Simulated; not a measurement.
## Al(110) / 6.0 Å vacuum / Al(110) under bias

How far does the current of Al(110) / 6.0 Å vacuum / Al(110) stay linear?

Program: an electronic-structure code. Level of theory: plane-wave DFT, PBE, PAW files; density and current solved under bias between two reservoirs (Landauer), atoms on ideal sites. Results are calculated unless marked as measured.

### 1. Set-up

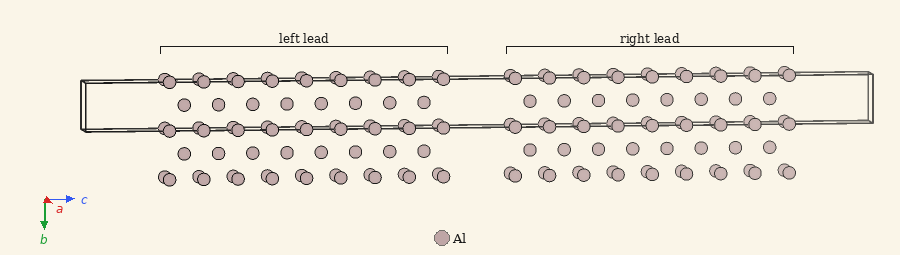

The cell as given, from the side, with the c axis across the page (aluminium light grey). 1×2×1 cells are drawn. Some periodic images of atoms are drawn too.

The cell holds 34 atoms: 34 Al. Its edges and angles: a = 2.862 Å, b = 4.048 Å, c = 65.798 Å, α = 90.0°, β = 90.0°, γ = 90.0°. It derives from Al. Regions: left lead, 17 atoms (17 Al); right lead, 17 atoms (17 Al). Vacuum lies along c.

### 2. Current against voltage

The density is solved on a 7×5 mesh with one point along the slab's normal, since vacuum closes the cell; the transmission takes a finer 14×10 mesh, because tunnelling weighs small parts of the zone. The current is taken at 300 K, and the energy step of 0.036 eV resolves that Fermi function; the density is filled with the wider smearing of 0.1 eV, which the coarser mesh needs. The outer part of each lead acts as a reservoir.

The input, input.yaml:

```yaml
crystal:
  lattice:
    - [2.862347037, 0.0, 0.0]
    - [0.0, 4.04797, 0.0]
    - [0.0, 0.0, 65.7975525926]
  atoms:
    - { symbol: Al, position: [0.0, 0.0, 0.1063869357] }
    - { symbol: Al, position: [0.5, 0.5, 0.1281381022] }
    - { symbol: Al, position: [0.0, 0.0, 0.1498892686] }
    - { symbol: Al, position: [0.5, 0.5, 0.1716404351] }
    - { symbol: Al, position: [0.0, 0.0, 0.1933916016] }
    - { symbol: Al, position: [0.5, 0.5, 0.215142768] }
    - { symbol: Al, position: [0.0, 0.0, 0.2368939345] }
    - { symbol: Al, position: [0.5, 0.5, 0.2586451009] }
    - { symbol: Al, position: [0.0, 0.0, 0.2803962674] }
    - { symbol: Al, position: [0.5, 0.5, 0.3021474338] }
    - { symbol: Al, position: [0.0, 0.0, 0.3238986003] }
    - { symbol: Al, position: [0.5, 0.5, 0.3456497667] }
    - { symbol: Al, position: [0.0, 0.0, 0.3674009332] }
    - { symbol: Al, position: [0.5, 0.5, 0.3891520996] }
    - { symbol: Al, position: [0.0, 0.0, 0.4109032661] }
    - { symbol: Al, position: [0.5, 0.5, 0.4326544325] }
    - { symbol: Al, position: [0.0, 0.0, 0.454405599] }
    - { symbol: Al, position: [0.0, 0.0, 0.545594401] }
    - { symbol: Al, position: [0.5, 0.5, 0.5673455675] }
    - { symbol: Al, position: [0.0, 0.0, 0.5890967339] }
    - { symbol: Al, position: [0.5, 0.5, 0.6108479004] }
    - { symbol: Al, position: [0.0, 0.0, 0.6325990668] }
    - { symbol: Al, position: [0.5, 0.5, 0.6543502333] }
    - { symbol: Al, position: [0.0, 0.0, 0.6761013997] }
    - { symbol: Al, position: [0.5, 0.5, 0.6978525662] }
    - { symbol: Al, position: [0.0, 0.0, 0.7196037326] }
    - { symbol: Al, position: [0.5, 0.5, 0.7413548991] }
    - { symbol: Al, position: [0.0, 0.0, 0.7631060655] }
    - { symbol: Al, position: [0.5, 0.5, 0.784857232] }
    - { symbol: Al, position: [0.0, 0.0, 0.8066083984] }
    - { symbol: Al, position: [0.5, 0.5, 0.8283595649] }
    - { symbol: Al, position: [0.0, 0.0, 0.8501107314] }
    - { symbol: Al, position: [0.5, 0.5, 0.8718618978] }
    - { symbol: Al, position: [0.0, 0.0, 0.8936130643] }
kpoints:
  mp_grid: { grid: [7, 5, 1] }
hamiltonian:
  xc: pbe
scf:
  occupations: { method: fermi_dirac, width: 0.1 }
  max_iter: 80
output:
  current_voltage:
    leads: [[7, 9], [24, 26]]
    bias: [0.3, 0.6, 1.0, 1.5, 2.0, 2.5, 3.0]
    kmesh: [14, 10]
    de: 0.036
    electrode_ends: [16, 17]
  write_potential: true
  write_density: true
  volumetric_format: npy
  elf: true
```

Started as:

```console
> dft run input.yaml --threads 8 --pin off --max-ram 14336MiB --backend cpu --events-out ev --progress --plain --runs-dir out
```

Numbers of over 12 decimals in the logs are rounded to 6 here.

What it wrote:

```text
Engine: dft, x86_64-unknown-linux-gnu
Pseudopotentials: kind: paw
Pseudopotential: Al, paw, valence charge 3, recommended cutoff 420 eV (normal), Al.paw
Functional definition: PBE
  parameter kappa = 0.804
  parameter beta = 0.066725
  exchange = pbe_x(kappa = kappa, mu = beta*pi^2/3)
  correlation = pbe_c(beta = beta)
Crystal: 34 atoms, lattice volume = 762.376 Å³
Basis set: ecut = 420 eV, 14959 PW (Γ)
Bands: 85, of which v1, the nominal top of the filled ones, is band 51 counted from 1 (50 counted from 0)
Symmetry: 8 space group operations
Space group: Pmmm (ITA 47), of the structure as read, at distance tolerance 9.1e-5 Å
k-points: 12 of 35
Non-local potential: Al, projectors of the file, l = 0: 2, l = 1: 2, l = 2: 1
PAW form: soft (Blöchl's): semilocal exchange-correlation on the pseudo side does not see the compensation charge
PAW one-centre angular grid: Al, 110 points (default); XC on 64 Gauss nodes
Initial density: superposition of atomic densities (neutral atoms: chi_scale 0, normalization atom), corrected by the library's trained network
Initial wavefunctions: pseudopotential atomic-orbital guess
Functional: x = pbe(κ = 0.804, μ = 0.219515), c = pbe(β = 0.066725)
SCF iter   1: F=—  HF=-18272.676949 eV  |F-HF|=—  |Δ(HF+E_count)|=         —  Δρ=1.38e-3  dr2=4.11e-2  ethr=1.77e-3  ⟨swp⟩=10.2  Hψ=6197  notcnv=0  defer=27
preconditioner: auto → LDOS  [metal: Δε(μ)=0.042 eV  Ē_g=6.658 eV  σ=0.100 eV  W_gap=0.10  n_scr=90 (ndim 8)  ℏωp=13.6 eV  f_vac=0.184  D(μ)=12.58/eV (n_scr^D=66)  β→1.0]
SCF iter   2: F=—  HF=-18272.676339 eV  |F-HF|=—  |Δ(HF+E_count)|=   6.10e-4  Δρ=4.47e-4  dr2=4.06e-3  ethr=4.03e-5  ⟨swp⟩=2.8  Hψ=2030  notcnv=0  defer=51
SCF iter   3: F=—  HF=-18272.675986 eV  |F-HF|=—  |Δ(HF+E_count)|=   3.53e-4  Δρ=1.26e-4  dr2=3.75e-4  ethr=3.98e-6  ⟨swp⟩=2.4  Hψ=1627  notcnv=0  defer=51
SCF iter   4: F=—  HF=-18272.675935 eV  |F-HF|=—  |Δ(HF+E_count)|=   5.08e-5  Δρ=2.71e-5  dr2=1.16e-5  ethr=3.68e-7  ⟨swp⟩=2.4  Hψ=1613  notcnv=0  defer=51
SCF iter   5: F=—  HF=-18272.675975 eV  |F-HF|=—  |Δ(HF+E_count)|=   3.95e-5  Δρ=5.76e-6  dr2=5.38e-7  ethr=1.14e-8  ⟨swp⟩=2.5  Hψ=1611  notcnv=0  defer=51
SCF iter   6: F=-18272.675975 eV  HF=-18272.675975 eV  |F-HF|=1.29e-9  |Δ(HF+E_count)|=   6.59e-8  Δρ=1.22e-6  dr2=2.01e-8  ethr=9.80e-11  ⟨swp⟩=34.2  Hψ=5522  notcnv=0
SCF 1 converged in 6 iterations: F = -18272.675975 eV  dr2 = 2.01e-8
  greatest PAW one-centre occupation: 0.481 electrons in one spin orbital (limit 2), on the Al atom at site 33 (counted from 0), in its partial waves of l = 0
bias +0 V, iteration  1: dr2 3.78e-3 eV, mean Fermi level 4.8301 eV
bias +0 V, iteration  2: dr2 1.65e-4 eV, mean Fermi level 4.8292 eV
bias +0 V, iteration  3: dr2 1.47e-5 eV, mean Fermi level 4.8289 eV
bias +0 V, iteration  4: dr2 6.32e-7 eV, mean Fermi level 4.8288 eV
bias +0 V, iteration  5: dr2 3.06e-8 eV, mean Fermi level 4.8287 eV
bias +0.3 V, iteration  1: dr2 5.87e1 eV, mean Fermi level 4.8197 eV
bias +0.3 V, iteration  2: dr2 7.04e-1 eV, mean Fermi level 4.8282 eV
bias +0.3 V, iteration  3: dr2 8.56e-3 eV, mean Fermi level 4.8294 eV
bias +0.3 V, iteration  4: dr2 5.25e-5 eV, mean Fermi level 4.8293 eV
bias +0.3 V, iteration  5: dr2 2.77e-6 eV, mean Fermi level 4.8294 eV
bias +0.3 V, iteration  6: dr2 4.93e-7 eV, mean Fermi level 4.8294 eV
bias +0.3 V, iteration  7: dr2 8.91e-8 eV, mean Fermi level 4.8294 eV
bias +0.6 V, iteration  1: dr2 7.04e-4 eV, mean Fermi level 4.8301 eV
bias +0.6 V, iteration  2: dr2 3.29e-5 eV, mean Fermi level 4.8299 eV
bias +0.6 V, iteration  3: dr2 6.49e-7 eV, mean Fermi level 4.8299 eV
bias +0.6 V, iteration  4: dr2 2.44e-8 eV, mean Fermi level 4.8299 eV
bias +1 V, iteration  1: dr2 1.46e-4 eV, mean Fermi level 4.8306 eV
bias +1 V, iteration  2: dr2 9.49e-6 eV, mean Fermi level 4.8306 eV
bias +1 V, iteration  3: dr2 3.81e-7 eV, mean Fermi level 4.8305 eV
bias +1 V, iteration  4: dr2 2.72e-8 eV, mean Fermi level 4.8305 eV
bias +1.5 V, iteration  1: dr2 1.12e-3 eV, mean Fermi level 4.8313 eV
bias +1.5 V, iteration  2: dr2 1.38e-5 eV, mean Fermi level 4.8307 eV
bias +1.5 V, iteration  3: dr2 9.86e-7 eV, mean Fermi level 4.8306 eV
bias +1.5 V, iteration  4: dr2 7.78e-8 eV, mean Fermi level 4.8305 eV
bias +2 V, iteration  1: dr2 1.67e-3 eV, mean Fermi level 4.8305 eV
bias +2 V, iteration  2: dr2 1.36e-5 eV, mean Fermi level 4.8293 eV
bias +2 V, iteration  3: dr2 1.79e-6 eV, mean Fermi level 4.8289 eV
bias +2 V, iteration  4: dr2 8.76e-8 eV, mean Fermi level 4.8288 eV
bias +2.5 V, iteration  1: dr2 1.56e-2 eV, mean Fermi level 4.8273 eV
bias +2.5 V, iteration  2: dr2 2.62e-4 eV, mean Fermi level 4.8252 eV
bias +2.5 V, iteration  3: dr2 3.00e-5 eV, mean Fermi level 4.8247 eV
bias +2.5 V, iteration  4: dr2 7.64e-7 eV, mean Fermi level 4.8245 eV
bias +2.5 V, iteration  5: dr2 3.50e-8 eV, mean Fermi level 4.8245 eV
bias +3 V, iteration  1: dr2 8.22e-3 eV, mean Fermi level 4.8225 eV
bias +3 V, iteration  2: dr2 1.70e-4 eV, mean Fermi level 4.8210 eV
bias +3 V, iteration  3: dr2 1.21e-5 eV, mean Fermi level 4.8204 eV
bias +3 V, iteration  4: dr2 4.11e-7 eV, mean Fermi level 4.8202 eV
bias +3 V, iteration  5: dr2 6.43e-8 eV, mean Fermi level 4.8202 eV
transmission: 160 of 1536 steps passed
transmission: 312 of 1536 steps passed
[...]
transmission: 1536 of 1536 steps passed
WARN: The output density's exchange-correlation potential varies sharply where the density is thin. Do not read a vacuum level from v_tot or v_xc, or from such a field of the output density. On a cell that repeats whose density bears no net charge and no dipole along the vacuum's axis use v_es (v_loc + v_h of the components); under efield.dipole_correction with no amplitude use v_es + v_field, which holds any externa [...]
SCF converged after 6 iterations
Free energy (F): -18272.675975 eV
Harris-Foulkes:  -18272.675975 eV  (|F-HF|=1.29e-9)
Internal energy: -18272.245197 eV  (E = F + TS)
E sigma→0 (E₀):  -18272.460586 eV
Entropy (-TS):   -0.430777 eV (-12.670 meV/atom)
Fermi energy:    4.830701 eV
--- Per-component energies (eV) ---
  E_band       = 54.058075
  E_kinetic    = 756.764303
  E_local      = -24520.236496  (includes V_loc(G=0)·N_el)
  E_nonlocal   = 352.370899
  E_hartree    = 12280.278218
  E_xc         = -1341.281425
  E_vxc        = -971.588150  (∫ρ·V_xc dr)
  E_paw        = -15888.612964  (= ΣΔE_a)
  E_vpaw       = -123.803079  (= ΣTr[D̂ρ^β])
  E_aug_tail   = -0.000075  (compensation charges beyond the density's cutoff)
  E_ewald      = 10088.472344
  E_smearing   = -0.430777  (= −TS)
  E_closure    = -0.000000  (closes the sum)
  Σ components = -18272.675975   (vs F -18272.675975, Δ=0.00e0)
--- Band table (eV; the first three rows and the last of 12) ---
  k-point 0: bands = [... 47 lower, 4.2175, 4.5567, 4.5570, 4.6227, 4.6421, 5.0054, 5.0779, 5.3563, ... 30 higher]
  k-point 1: bands = [... 47 lower, 4.9727, 5.2000, 5.2840, 6.0540, 6.0804, 6.3675, 6.4384, 6.4386, ... 30 higher]
  k-point 2: bands = [... 47 lower, 4.2076, 4.5248, 4.5485, 5.3790, 5.4267, 5.7246, 5.7618, 6.5706, ... 30 higher]
  k-point 11: bands = [... 47 lower, 2.9288, 3.1096, 3.1097, 3.4462, 3.4485, 3.4874, 3.4882, 3.5277, ... 30 higher]
--- Current–voltage curve ---
  leads      : [7, 9] from 7.00 to 29.90 and [24, 26] from 35.90 to 58.80 Å, reservoirs outside 21.57 and 44.23
  electrodes : end at 29.90 and 35.90 Å
  density    : 163 bands, filled at a thermal energy of 1.000e-1 eV; current at 300 K
  bias (V)   current (A)   every other point   every other energy   edges, levels   drop (V)   electrons moved   misfit (meV)   iterations
        +0      0.0000e0            0.0000e0             0.0000e0        0.0000e0     +0.000            0.00e0           31.6   5
      +0.3     3.6773e-7           3.1722e-7            3.6720e-7      5.4676e-10     +0.297           6.07e-3           32.4   7
      +0.6     6.5767e-7           5.7717e-7            6.5881e-7       3.5328e-9     +0.594           1.23e-2           33.2   4
        +1     1.1257e-6           9.6876e-7            1.1253e-6       5.4603e-9     +0.991           2.05e-2           34.8   4
      +1.5     1.9072e-6           1.7210e-6            1.9130e-6       7.6111e-8     +1.486           3.06e-2           35.8   4
        +2     2.5502e-6           2.2054e-6            2.4718e-6       7.9604e-8     +1.982           4.09e-2           35.0   4
      +2.5     3.2038e-6           2.7136e-6            3.1922e-6       4.2992e-8     +2.477           5.07e-2           31.3   5
        +3     4.0939e-6           4.0381e-6            4.1391e-6       3.7779e-9     +2.974           6.04e-2           32.1   5
  At 0 V the conductance is 2.5650e-6 S, 2.2137e13 S/m².
```

Elapsed: 13 min, on 8 threads of Intel Xeon Platinum 8488C (Sapphire Rapids), shared host; peak memory 6.5 GiB.

Numbers from this step:

| Property | Result |
| --- | --- |
| free energy | -18272.6760 eV |
| energy at zero smearing | -18272.4606 eV |
| Fermi energy | 4.831 eV |
| conductance at 0 V | 2.21e13 S/m² |
| conductance at 0 V per cell | 0.03310 G₀ |
| current at 0.3 V | 3.68e-7 A |
| voltage drop at 0.3 V | 0.2966 V |
| current at 0.6 V | 6.58e-7 A |
| voltage drop at 0.6 V | 0.5945 V |
| current at 1 V | 1.13e-6 A |
| voltage drop at 1 V | 0.9913 V |
| current at 1.5 V | 1.91e-6 A |
| voltage drop at 1.5 V | 1.486 V |
| current at 2 V | 2.55e-6 A |
| voltage drop at 2 V | 1.982 V |
| current at 2.5 V | 3.20e-6 A |

Cell area 11.587 Å². Table of current through one cell, I by bias:

```tsv
bias (V)	current through one cell, I (μA)
0.00	0
0.30	0.368
0.60	0.658
1.00	1.13
1.50	1.91
2.00	2.55
2.50	3.20
3.00	4.09
```

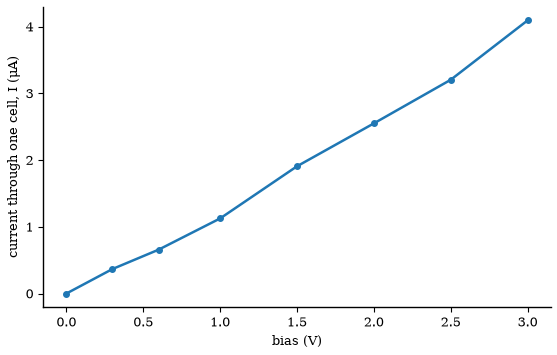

Current through one cell, I against bias.

Curves for up to five of the biases; the window between the two Fermi levels is ±V/2. Transmission per spin, zone mean against energy, zero at the mean Fermi level; read off at these points:

```tsv
energy (eV)	0 V	0.6 V	1.5 V	2 V	3 V
-1.50	-	-	-	-	0.00420
-1.00	-	-	0.00539	0.00771	0.00489
-0.50	-	0.00876	0.0109	0.0105	0.00749
-0.11	0.0300	0.0120	0.0126	0.0187	0.0127
0.00	0.0509	0.0103	0.0118	0.0129	0.0159
0.25	0.0424	0.0185	0.0173	0.0190	0.0172
0.29	-	0.0212	0.0154	0.0242	0.0176
0.50	-	0.0191	0.0251	0.0436	0.0225
0.72	-	-	0.0516	0.0247	0.0199
0.94	-	-	0.0369	0.0482	0.0362
1.00	-	-	0.0318	0.0286	0.0250
1.50	-	-	-	-	0.0508
```

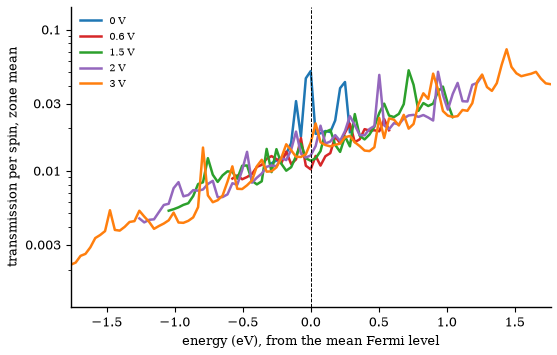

Transmission per spin, zone mean against energy.

The open channels of the leads at 0 V, zone mean by energy, zero at the Fermi level:

```tsv
energy (eV)	channels left	channels right
-0.288	2.08	2.08
-0.252	2.11	2.11
-0.216	2.15	2.15
-0.180	2.09	2.09
-0.144	2.09	2.09
-0.108	2.11	2.11
-0.072	2.11	2.11
-0.036	2.19	2.19
0.000	2.22	2.22
0.036	2.22	2.22
0.072	2.34	2.34
0.108	2.31	2.31
0.144	2.38	2.38
0.180	2.34	2.34
0.216	2.34	2.34
0.252	2.31	2.31
0.288	2.19	2.19
```

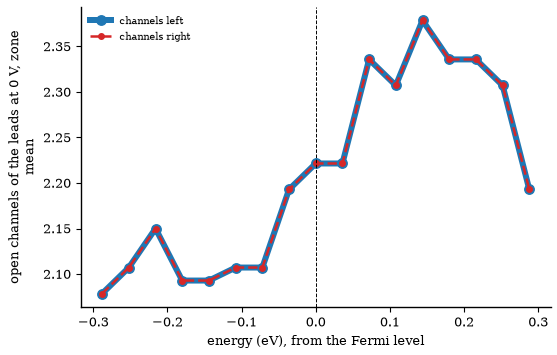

Open channels of the leads at 0 V, zone mean, plotted against energy.

Table of Hartree potential energy less that at 0 V, planar mean by z:

```tsv
z (Å)	0.3 V (eV)	0.6 V (eV)	1 V (eV)	1.5 V (eV)	2 V (eV)	2.5 V (eV)	3 V (eV)
0	-0.00443	-0.0085	-0.0158	-0.0216	-0.0227	-0.0188	-0.0150
10	0.150	0.300	0.501	0.750	0.998	1.24	1.49
20	0.150	0.300	0.499	0.747	0.995	1.24	1.48
30	0.149	0.299	0.499	0.746	0.994	1.24	1.48
40	-0.148	-0.297	-0.496	-0.744	-0.992	-1.23	-1.47
50	-0.149	-0.299	-0.498	-0.747	-0.999	-1.25	-1.51
60	-0.151	-0.301	-0.501	-0.748	-0.995	-1.24	-1.49
```

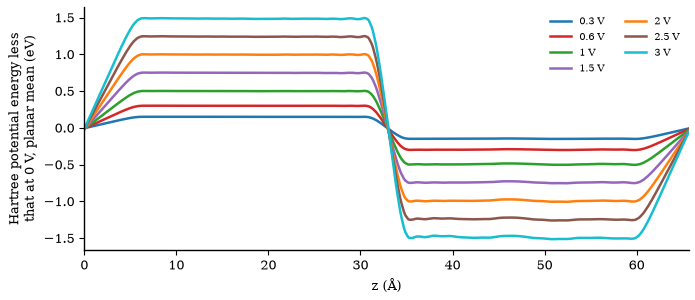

Hartree potential energy less that at 0 V, planar mean against z.

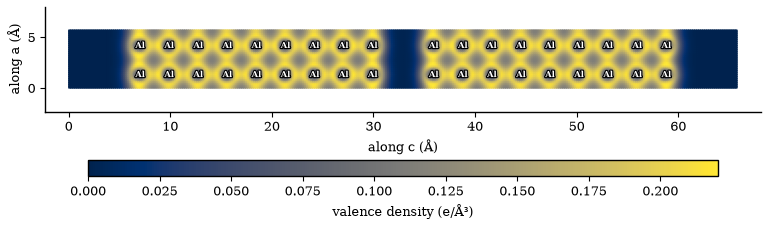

Valence density in the ca plane at fractional y = 0.000, with atoms of Al within 0.2 Å of it. It is the smooth field of the valence electrons, not physical close to the nuclei. The map starts off the cell's origin, so that atoms lie inside it.

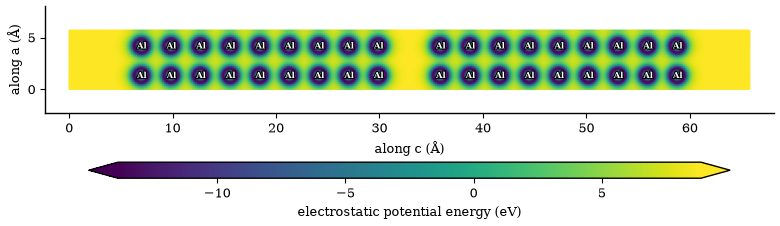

Electrostatic potential energy in the ca plane at fractional y = 0.000, with atoms of Al within 0.2 Å of it. With pseudopotentials it is smooth inside the atoms' cores, unlike the true potential. The map starts off the cell's origin, so that atoms lie inside it.

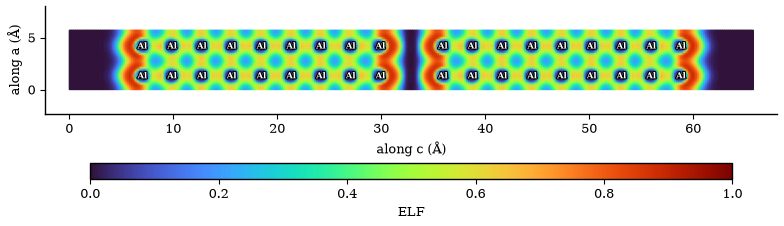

ELF in the ca plane at fractional y = 0.000, with atoms of Al within 0.2 Å of it. It is the smooth field of the valence electrons, not physical close to the nuclei. The map starts off the cell's origin, so that atoms lie inside it.

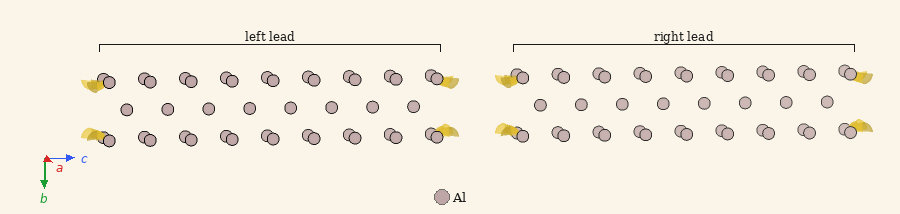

Surface of ELF = 0.81.

The biased cycles converged, and the potential of a lead differs from one period to the next by at most 36 meV, within some hundredths of an eV as wanted.

By hand: at 3 V the transmission averages 0.0177 per spin between −V/2 and V/2, so I ≈ G0 T V = 7.748×10⁻⁵ S × 0.0177 × 3 V = 4.1e-6 A, against 4.1e-6 A from the program's sum.

### 3. Slope of the curve

This step: plane-wave DFT, PBE, PAW files; density and current solved under bias between two reservoirs (Landauer), differences of the sweep.

Table of dI/dV by differences by bias:

```tsv
bias (V)	dI/dV by differences (G0 a cell)
0.15	0.0158
0.45	0.0125
0.80	0.0151
1.25	0.0202
1.75	0.0166
2.25	0.0169
2.75	0.0230
```

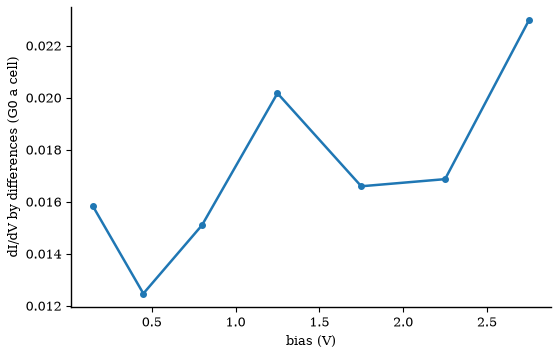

dI/dV by differences, plotted against bias.

### 4. The same junction, with changed settings

A repeat with other settings, which the program refuses.

This step: plane-wave DFT, PBE, PAW files; density and current solved under bias between two reservoirs (Landauer), atoms on ideal sites; changed: output.current_voltage.temperature = 150.0, output.current_voltage.bias = [0.2, -2, 2.0].

input.yaml, as its differences from that of step 2:

```diff
@@ -50,3 +50,3 @@
     leads: [[7, 9], [24, 26]]
-    bias: [0.3, 0.6, 1.0, 1.5, 2.0, 2.5, 3.0]
+    bias: [0.2, -2, 2.0]
     kmesh: [14, 10]
@@ -54,2 +54,3 @@
     electrode_ends: [16, 17]
+    temperature: 150.0
   write_potential: true
@@ -57,2 +58 @@
   volumetric_format: npy
-  elf: true
```

What it wrote:

```text
Error: inconsistent input (output.current_voltage.de, output.current_voltage.temperature): de is over the widest step at this temperature, 0.0193 eV: lower de, or raise temperature
```

It took 0.04 s on 8 threads; peak memory 0.081 GiB.

The input was rejected at the start.

The program's message: “Error: inconsistent input (output.current_voltage.de, output.current_voltage.temperature): de is over the widest step at this temperature, 0.0193 eV: lower de, or raise temperature”

### 5. Results

```yaml
conductance_at_0_v: 2.2e13 S/m²
current_density_at_0p3_v: 3.17e12 A/m²
current_density_at_0p6_v: 5.68e12 A/m²
current_density_at_1_v: 9.72e12 A/m²
current_density_at_1p5_v: 1.65e13 A/m²
current_density_at_2_v: 2.20e13 A/m²
current_density_at_2p5_v: 2.77e13 A/m²
current_density_at_3_v: 3.53e13 A/m²
voltage_drop_at_3_v: 2.97 V
```

What this shows: The junction passes 3.5e13 A/m² at 3 V and has a conductance of 2.2e13 S/m² at 0 V. With 0.033 G0 per surface cell the junction is in the tunnelling regime. 99.1 % of the bias falls between the cuts in the two leads at 3 V, the rest at the reservoirs. I/V changes by a factor of 1.1 from 0.3 to 3 V: the curve is uneven, with I/V off by more between them. I/V reads 1, 0.89, 0.92, 1.0, 1.0, 1.0 and 1.1 of its value at 0.3 V along the sweep, and the conductance at 0 V is 2.1 of it. The conductance at 0 V is 2.1 times I/V at 0.3 V: the 0 V transmission averaged over ±0.15 eV is 0.026; the step from there to 0.016 is the change of the transmission under bias. At such a bias the atoms are still frozen at their places and the functional is that of the ground state; both are approximations. On every other k-point the current differs by up to 15 % (at 2.5 V), so the mesh isn't converged.

[Logs are printed without paths, hosts, clocks, repeated set-up lines and the standing remarks that a program may print on its own settings, such as how far it seeks lower states.]

[Hosts, paths, dates, database ids (printed as entryN), source tags and the programs' standing remarks are cut or masked in the printed files.]
